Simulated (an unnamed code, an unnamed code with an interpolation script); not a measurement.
## From a coarse GW mesh to bands everywhere: SiO2 (P6_222)

G0W0 gives levels on a mesh alone; what do the bands of SiO2 (P6_222) look like between the points?

Calculated with the unnamed code; LDA, Wannier functions and G0W0, plane waves, PAW.

The database entry behind the starting cell is an old determination (1926), so it need not match the best structure at ambient conditions.

## Step 1: Starting point

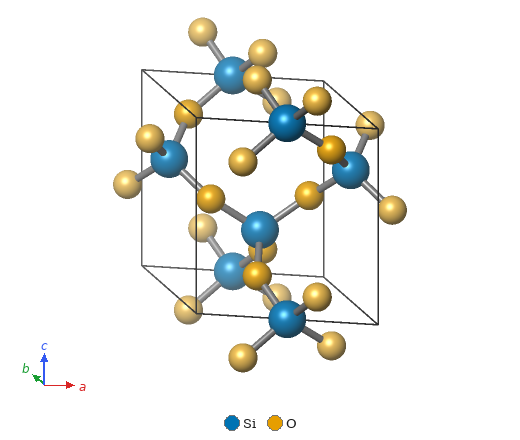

The starting structure, seen slightly off an axis (silicon blue, oxygen orange). Some periodic images of atoms are drawn too.

The cell and positions come from the Crystallography Open Database and are kept as given unless a step says otherwise.

## Step 2: LDA bands

Levels along a band path, at the cheap level, show where the edges lie and whether the meshes to come will hold them.

This step: DFT, LDA, plane waves, PAW; PAW set soft_1.

The input, input.yaml:

```yaml
crystal:
  lattice:
    - [5.013, 0.0, 0.0]
    - [-2.5065, 4.3413853492, 0.0]
    - [0.0, 0.0, 5.47]
  atoms:
    - { symbol: Si, position: [0.5, 0.5, 0.3333333333] }
    - { symbol: Si, position: [0.0, 0.5, 0.6666666667] }
    - { symbol: Si, position: [0.5, 0.0, 0.0] }
    - { symbol: O, position: [0.197, 0.803, 0.8333333333] }
    - { symbol: O, position: [0.394, 0.197, 0.1666666667] }
    - { symbol: O, position: [0.197, 0.394, 0.5] }
    - { symbol: O, position: [0.803, 0.197, 0.8333333333] }
    - { symbol: O, position: [0.606, 0.803, 0.1666666667] }
    - { symbol: O, position: [0.803, 0.606, 0.5] }
kpoints:
  mp_grid: { grid: [6, 6, 4] }
  band_path:
    path:
      - [[0.0, 0.0, 0.0], [0.5, 0.0, 0.0], [0.33333333, 0.33333333, 0.0], [0.0, 0.0, 0.0], [0.0, 0.0, 0.5], [0.5, 0.0, 0.5], [0.33333333, 0.33333333, 0.5], [0.0, 0.0, 0.5]]
      - [[0.5, 0.0, 0.5], [0.5, 0.0, 0.0]]
      - [[0.33333333, 0.33333333, 0.5], [0.33333333, 0.33333333, 0.0]]
    npoints: 10
hamiltonian:
  xc: lda
  pseudopotentials: { kind: paw, paw: { folder: soft_1 }, xc_functional: pbe }
scf:
  occupations: { method: fermi_dirac, width: 0.02 }
  n_extra_bands: 63
output:
  eigenvalues: true
  fatbands: true
  write_density: true
  write_potential: true
  elf: true
  volumetric_format: npy
```

On the command line:

```sh
$ dft run input.yaml --threads 3 --pin off --max-ram 92160MiB --backend cuda --events-out ev --progress --plain --runs-dir out --devices 1 --max-vram 13GiB
```

Numbers of over 12 decimals in the logs are rounded to 6 here.

The log of the run:

```text
scf.n_extra_bands = 63 over 24 filled bands (N_el = 48.0): the run solves 87 bands
GPUs: using 1 of 1 available (devices: 1).
Engine: dft, x86_64-unknown-linux-gnu
Pseudopotentials: kind: paw
Pseudopotential: Si, paw, valence charge 4, recommended cutoff 420 eV (normal), soft_1/Si.paw
Pseudopotential: O, paw, valence charge 6, recommended cutoff 420 eV (normal), soft_1/O.paw
Functional definition: SPW92
  exchange = slater_x
  correlation = pw_c
device memory: the entry about to start is reckoned to put 4.8 GiB on a device that reports 38.0 GiB free (of which the cap on the GPU budget leaves the run 13.0 GiB)
GPU FFT provider: cuFFT
GPU libraries: cuBLAS 13.8.2, cuFFT 12.4.0, cuSOLVER 12.3.4
Crystal: 9 atoms, lattice volume = 119.046 Å³
Basis set: ecut = 420 eV, 2317 PW (Γ)
Bands: 87, of which v1, the nominal top of the filled ones, is band 24 counted from 1 (23 counted from 0)
Symmetry: 12 space group operations
Space group: P6222 (ITA 180), of the structure as read, at distance tolerance 4.9e-5 Å
k-points: 21 of 144 (time reversal used)
Non-local potential: Si, projectors of the file, l = 0: 2, l = 1: 2, l = 2: 1
Non-local potential: O, projectors of the file, l = 0: 2, l = 1: 2, l = 2: 1
PAW form: soft (Blöchl's): semilocal exchange-correlation on the pseudo side does not see the compensation charge
PAW frozen core: Si, regenerated for the run's functional, and the local potential with it (the file was generated under x = pbe(κ = 0.804, μ = 0.219515), c = pbe(β = 0.066725))
PAW frozen core: O, regenerated for the run's functional, and the local potential with it (the file was generated under x = pbe(κ = 0.804, μ = 0.219515), c = pbe(β = 0.066725))
PAW one-centre angular grid: Si, 110 points (default); XC on 64 Gauss nodes
PAW one-centre angular grid: O, 110 points (default); XC on 64 Gauss nodes
Initial density: superposition of atomic densities (chi_scale 0.1, normalization cell, long waves kept (reshape's long-wave potential 0.03 eV rms))
Initial wavefunctions: pseudopotential atomic-orbital guess
GPU buffer pool allocated for 51840 grid points (all kernels)
GPU transforms: local potential and band sums: pruned to the plane-wave sphere, on 36×36×40
Functional: x = slater, c = lda
SCF iter   1: F=—  HF=-5172.591017 eV  |F-HF|=—  |Δ(HF+E_count)|=         —  Δρ=1.22e-1  dr2=1.60e1  ethr=3.10e-3  ⟨swp⟩=6.1  Hψ=9844  notcnv=0  defer=638
preconditioner: auto → Resta (q_TF=auto, 2.345 Å⁻¹)  ε∞=1.6  [insulator: Δε(μ)=6.929 eV  Ē_g=30.361 eV  σ=0.020 eV  W_gap=1.00  n_scr=22 (ndim 8)  ℏωp=23.6 eV  f_vac=0.004  D(μ)=0.00/eV (n_scr^D=0)  ε∞_Penn≈1.6]
SCF iter   2: F=—  HF=-5168.613213 eV  |F-HF|=—  |Δ(HF+E_count)|=    3.98e0  Δρ=4.69e-2  dr2=2.68e0  ethr=3.10e-3  ⟨swp⟩=2.6  Hψ=2693  notcnv=0  defer=1177
SCF iter   3: F=—  HF=-5167.855668 eV  |F-HF|=—  |Δ(HF+E_count)|=   7.58e-1  Δρ=7.59e-3  dr2=7.13e-2  ethr=3.10e-3  ⟨swp⟩=2.1  Hψ=1184  notcnv=0  defer=1177
SCF iter   4: F=—  HF=-5167.843528 eV  |F-HF|=—  |Δ(HF+E_count)|=   1.21e-2  Δρ=8.82e-4  dr2=1.40e-3  ethr=1.49e-4  ⟨swp⟩=2.6  Hψ=1756  notcnv=0  defer=1181
SCF iter   5: F=—  HF=-5167.843799 eV  |F-HF|=—  |Δ(HF+E_count)|=   2.71e-4  Δρ=1.57e-4  dr2=1.89e-5  ethr=2.92e-6  ⟨swp⟩=2.1  Hψ=1100  notcnv=0  defer=1181
SCF iter   6: F=—  HF=-5167.843890 eV  |F-HF|=—  |Δ(HF+E_count)|=   9.03e-5  Δρ=2.97e-5  dr2=5.82e-7  ethr=3.94e-8  ⟨swp⟩=2.1  Hψ=1683  notcnv=0  defer=1181
SCF iter   7: F=-5167.843890 eV  HF=-5167.843890 eV  |F-HF|=2.11e-9  |Δ(HF+E_count)|=   1.09e-8  Δρ=3.07e-6  dr2=8.85e-9  ethr=2.08e-10  ⟨swp⟩=15.0  Hψ=15260  notcnv=0
SCF 1 converged in 7 iterations: F = -5167.843890 eV  dr2 = 8.85e-9
[...]
device memory: the entry about to start is reckoned to put 3.9 GiB on a device that reports 42.0 GiB free (of which the cap on the GPU budget leaves the run 13.0 GiB)
NSCF: frozen V_eff on 93 k-points
SCF converged after 7 iterations
Free energy (F): -5167.843890 eV
Harris-Foulkes:  -5167.843890 eV  (|F-HF|=2.11e-9)
Internal energy: -5167.843890 eV  (E = F + TS)
E sigma→0 (E₀):  -5167.843890 eV
Fermi energy:    4.446141 eV
--- Per-component energies (eV) ---
  E_band       = -240.957598
  E_kinetic    = 1158.434322
  E_local      = -3037.824975  (includes V_loc(G=0)·N_el)
  E_nonlocal   = 396.072799
  E_hartree    = 1107.204352
  E_xc         = -592.314728
  E_vxc        = -690.035994  (∫ρ·V_xc dr)
  E_paw        = -2372.992811  (= ΣΔE_a)
  E_vpaw       = -282.014480  (= ΣTr[D̂ρ^β])
  E_aug_tail   = 0.005015  (compensation charges beyond the density's cutoff)
  E_ewald      = -1827.262385
  E_core_change = 0.834521  (= ΣΔE_core)
  E_smearing   = -0.000000  (= −TS)
  E_closure    = 0.000000  (closes the sum)
  Σ components = -5167.843890   (vs F -5167.843890, Δ=0.00e0)
--- Band table (eV; the first three rows and the last of 21) ---
  k-point 0: bands = [... 20 lower, 0.6053, 1.2674, 1.2674, 1.6513, 7.0977, 10.3933, 10.3933, 11.1437, ... 59 higher]
  k-point 1: bands = [... 20 lower, 0.6977, 1.2040, 1.6660, 1.6955, 7.6649, 10.0737, 10.1048, 11.2029, ... 59 higher]
  k-point 2: bands = [... 20 lower, 0.3790, 1.4399, 1.7629, 1.7629, 8.9490, 8.9490, 9.8540, 11.6811, ... 59 higher]
  k-point 20: bands = [... 20 lower, 0.8472, 0.9299, 1.1270, 1.1270, 10.2498, 10.5486, 10.5486, 10.8127, ... 59 higher]
```

Run time: 8.9 s. Hardware: 1 × NVIDIA H100 80GB HBM3 (shared by 6 runs) with 3 threads of AMD EPYC 7R13 (Zen 3), shared host; peak memory 0.99 GiB; 17 s of CPU time.

In the SCF lines HF is the Harris–Foulkes energy and dr2 the Hartree energy of the density residual, in eV; the loop may stop once dr2 is under the threshold and the program's other checks hold. Hψ counts applications of the Hamiltonian.

Numbers from this step:

```
filled bands         : 24
gap                  : 5.334 eV
valence top at       : k = (0.000, 0.000, 0.450)
conduction bottom at : Γ
least direct gap     : 5.446 eV
```

The gap is indirect, with the least direct gap 0.11 eV higher.

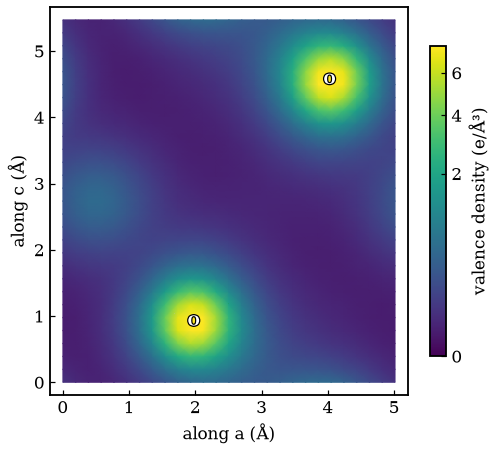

Valence density in the ac plane at fractional y = 0.197, with atoms of O within 0.2 Å of it. It is the smooth field of the valence electrons, not physical close to the nuclei. The colour scale is stretched toward low values.

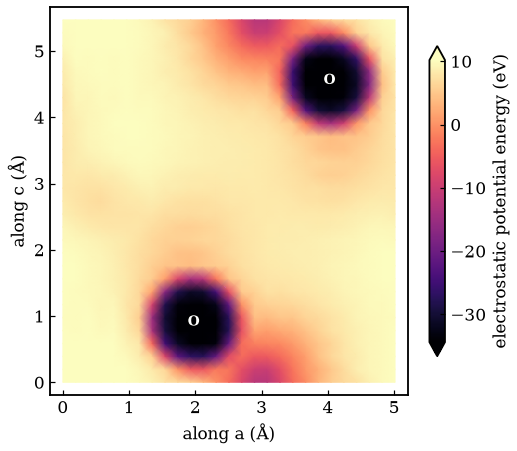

Electrostatic potential energy in the ac plane at fractional y = 0.197, with atoms of O within 0.2 Å of it. With pseudopotentials it is smooth inside the atoms' cores, unlike the true potential.

## Step 3: Wannier functions (O:2p Si:3s Si:3p) on 12×12×8

Localised functions give a small Hamiltonian that interpolates between mesh points at no cost.

This step: maximally localised Wannier functions, LDA, plane waves, PAW; PAW set soft_1.

input.yaml, the sections that differ from step 2:

```yaml
kpoints:
  mp_grid: { grid: [6, 6, 4] }
scf:
  occupations: { method: fixed }
  n_extra_bands: 63
output:
  wannier:
    kmesh: [12, 12, 8]
    projections:
      - { species: O, l: p, shell: 2 }
      - { species: Si, l: s, shell: 3 }
      - { species: Si, l: p, shell: 3 }
    minimise: true
    write_hr: true
    seedname: w
    conv_tol: 1.0e-06
    max_iter: 20000
    stability_check: false
    disentanglement:
      window: [-7.97, 17.46]
      frozen_window: [-7.97, 10.1]
      conv_tol: 1.0e-08
# crystal, hamiltonian: as in step 2
```

The log of the run:

```text
[...]
GPUs: using 1 of 1 available (devices: 1).
[...]
GPU FFT provider: cuFFT
GPU libraries: cuBLAS 13.8.2, cuFFT 12.4.0, cuSOLVER 12.3.4
Crystal: 9 atoms, lattice volume = 119.046 Å³
Basis set: ecut = 420 eV, 2317 PW (Γ)
Bands: 87, of which v1, the nominal top of the filled ones, is band 24 counted from 1 (23 counted from 0)
Symmetry: 12 space group operations
[...]
k-points: 21 of 144 (time reversal used)
[...]
GPU buffer pool allocated for 51840 grid points (all kernels)
[...]
SCF iter   1: F=—  HF=-5172.591327 eV  |F-HF|=—  |Δ(HF+E_count)|=         —  Δρ=1.22e-1  dr2=1.60e1  ethr=3.10e-3  ⟨swp⟩=4.8  Hψ=6802  notcnv=0  defer=1256
[...]
SCF iter   7: F=-5167.843890 eV  HF=-5167.843890 eV  |F-HF|=4.49e-9  |Δ(HF+E_count)|=   1.74e-7  Δρ=5.73e-6  dr2=5.00e-8  ethr=2.08e-10  ⟨swp⟩=17.0  Hψ=17294  notcnv=0
SCF 1 converged in 7 iterations: F = -5167.843890 eV  dr2 = 5.00e-8
[...]
NSCF: frozen V_eff on 21 k-points
the band table was solved once the SCF had ended and its energy, with any forces and stress, was formed, with the checks that follow a solve (7265 applications of the Hamiltonian). They found nothing against the state; the energy, forces and stress were not computed again (output.eigenvalues in the input reference)
[...]
the Wannier pass solved 98 of the 1152 points of its mesh, and has the states at the others by symmetry: states obtained by the crystal's operations at points that were solved too leave a residual of 3.06e-13 eV (read by the count's bands and the next), within 4.76e-6 eV
SCF converged after 7 iterations
Free energy (F): -5167.843890 eV
[...]
Internal energy: -5167.843890 eV  (E = F + TS)
E sigma→0 (E₀):  -5167.843890 eV
Fermi energy:    1.762936 eV
[...]
--- Band table (eV; the first three rows and the last of 21) ---
  k-point 0: bands = [... 20 lower, 0.6053, 1.2674, 1.2674, 1.6513, 7.0977, 10.3932, 10.3932, 11.1436, ... 59 higher]
  k-point 1: bands = [... 20 lower, 0.6977, 1.2040, 1.6660, 1.6955, 7.6649, 10.0736, 10.1048, 11.2029, ... 59 higher]
  k-point 2: bands = [... 20 lower, 0.3790, 1.4399, 1.7629, 1.7629, 8.9489, 8.9489, 9.8539, 11.6810, ... 59 higher]
  k-point 20: bands = [... 20 lower, 0.8472, 0.9299, 1.1269, 1.1269, 10.2497, 10.5485, 10.5485, 10.8127, ... 59 higher]
Wannier search: line search 1 of at most 20000: gauge-dependent spread (as the search counts it) 18.9029277 Å², largest recent change 1.5e0 Å² against conv_tol 1.0e-6 Å², 0 stops escaped
[...]
```

Elapsed: 86 s, on 1 × NVIDIA H100 80GB HBM3 (shared by 6 runs) with 3 threads; peak memory 2.3 GiB; 2.1 min of CPU time.

Numbers from this step:

```
gauge-invariant spread     : 32.39 Å²
diagonal spread            : 0.01371 Å²
off-diagonal spread        : 1.520 Å²
total spread               : 33.93 Å²
least projectability       : 0.2033
localisation steps         : 902
disentanglement steps      : 539
r.m.s. interpolation error : 2.11e-4 eV
r.m.s. error near the gap  : 3.06e-4 eV
```

Near the gap the model misses directly solved bands by 0.3 meV r.m.s. and by 6 meV at most in the window tested. This tests the starting bands, not the corrections carried with them.

Wannier functions, by row:

```csv
function,x (Å),y (Å),z (Å),spread (Å²),nearest atom,distance (Å)
1,-1.015,3.48,4.559,0.716,O4,0.012
2,-1.085,3.491,4.556,0.719,O4,0.06
3,-1.008,3.506,4.56,0.744,O4,0.026
4,1.492,0.861,0.911,0.716,O5,0.012
5,1.421,0.85,0.914,0.719,O5,0.06
6,1.498,0.836,0.91,0.744,O5,0.026
7,0,1.722,2.735,0.716,O6,0.012
8,0,1.739,2.735,0.752,O6,0.028
9,0,1.632,2.735,0.707,O6,0.078
10,3.521,0.861,4.559,0.716,O7,0.012
11,3.592,0.85,4.556,0.719,O7,0.06
12,3.515,0.836,4.56,0.744,O7,0.026
13,1.015,3.48,0.911,0.716,O8,0.012
14,1.085,3.491,0.914,0.719,O8,0.06
15,1.008,3.506,0.91,0.744,O8,0.026
16,2.507,2.619,2.735,0.716,O9,0.012
17,2.507,2.603,2.735,0.752,O9,0.028
18,2.506,2.709,2.735,0.707,O9,0.078
19,0.868,2.998,2.475,1.739,Si1,1.122
20,-1.639,1.343,2.995,1.739,Si2,1.122
21,3.03,0.748,0.651,1.738,Si3,1.121
22,0.344,2.091,1.172,1.738,Si1,1.122
23,2.163,2.251,1.172,1.738,Si1,1.122
24,1.639,1.343,2.475,1.739,Si1,1.122
25,-2.163,2.251,4.298,1.738,Si2,1.122
26,-0.344,2.091,4.298,1.738,Si2,1.122
27,-0.868,2.998,2.995,1.739,Si2,1.122
28,1.983,0.748,-0.651,1.738,Si3,1.121
29,3.03,-0.748,-0.651,1.738,Si3,1.121
30,1.983,-0.748,0.651,1.738,Si3,1.121
```

Frozen up to 8.33 eV; above it the model need not follow the bands. Electronic bands along the path, in eV, zero at the valence-band top:

```csv
point,band 21,band 22,band 23,band 24,band 25,band 26,band 27,band 28
Γ,-1.16,-0.50,-0.50,-0.11,5.33,8.63,8.63,9.39
M,-1.19,-0.88,-0.39,-0.01,7.34,8.27,9.12,9.33
K,-1.36,-0.43,-0.43,-0.09,7.99,7.99,8.89,9.07
Γ,-1.16,-0.50,-0.50,-0.11,5.33,8.63,8.63,9.39
A,-1.38,-0.32,0.00,0.00,7.19,7.19,8.09,9.92
L,-0.88,-0.71,-0.62,-0.40,8.24,8.76,9.11,9.22
H,-0.92,-0.83,-0.64,-0.64,8.49,8.81,8.81,9.05
A,-1.38,-0.32,0.00,0.00,7.19,7.19,8.09,9.92
jump to L,-0.88,-0.71,-0.62,-0.40,8.24,8.76,9.11,9.22
M,-1.19,-0.88,-0.39,-0.01,7.34,8.27,9.12,9.33
jump to H,-0.92,-0.83,-0.64,-0.64,8.49,8.81,8.81,9.05
K,-1.36,-0.43,-0.43,-0.09,7.99,7.99,8.89,9.07
```

The same for Kohn-Sham, solved directly:

```csv
point,band 21,band 22,band 23,band 24,band 25,band 26,band 27,band 28
Γ,-1.16,-0.50,-0.50,-0.11,5.33,8.63,8.63,9.38
M,-1.19,-0.88,-0.39,-0.01,7.34,8.27,9.12,9.30
K,-1.36,-0.43,-0.43,-0.09,7.99,7.99,8.88,9.07
Γ,-1.16,-0.50,-0.50,-0.11,5.33,8.63,8.63,9.38
A,-1.38,-0.32,0.00,0.00,7.19,7.19,8.09,9.92
L,-0.88,-0.71,-0.62,-0.40,8.24,8.75,9.10,9.12
H,-0.92,-0.83,-0.64,-0.64,8.49,8.78,8.78,9.05
A,-1.38,-0.32,0.00,0.00,7.19,7.19,8.09,9.92
L,-0.88,-0.71,-0.62,-0.40,8.24,8.75,9.10,9.12
M,-1.19,-0.88,-0.39,-0.01,7.34,8.27,9.12,9.30
H,-0.92,-0.83,-0.64,-0.64,8.49,8.78,8.78,9.05
K,-1.36,-0.43,-0.43,-0.09,7.99,7.99,8.88,9.07
```

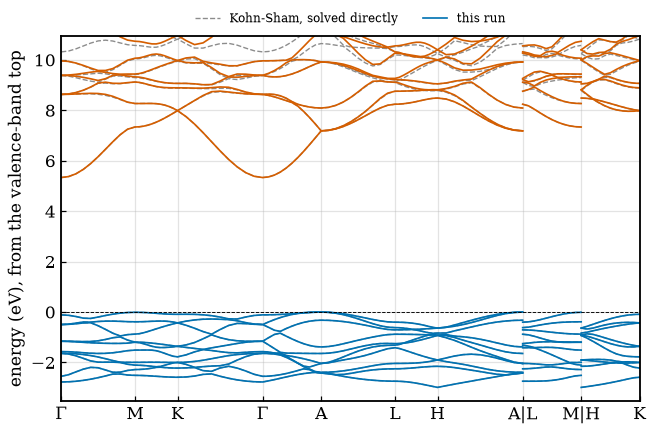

Electronic bands along the path; lines of filled and empty bands in two colours; dashed: Kohn-Sham, solved directly.

(Part 1 of 2 ends here.)

[Paths, hosts, dates, memory and timing lines, banners, echoed tables and standing remarks are left out of the program output.]

[Logs are printed without paths, hosts, clocks, repeated set-up lines and the standing remarks that a program may print on its own settings, such as how far it seeks lower states.]

[Runs of the session that timed out or met a known fault of the program may be left out.]

[Hosts, paths, dates, database ids (printed as entryN), source tags and the programs' standing remarks are cut or masked in the printed files.]
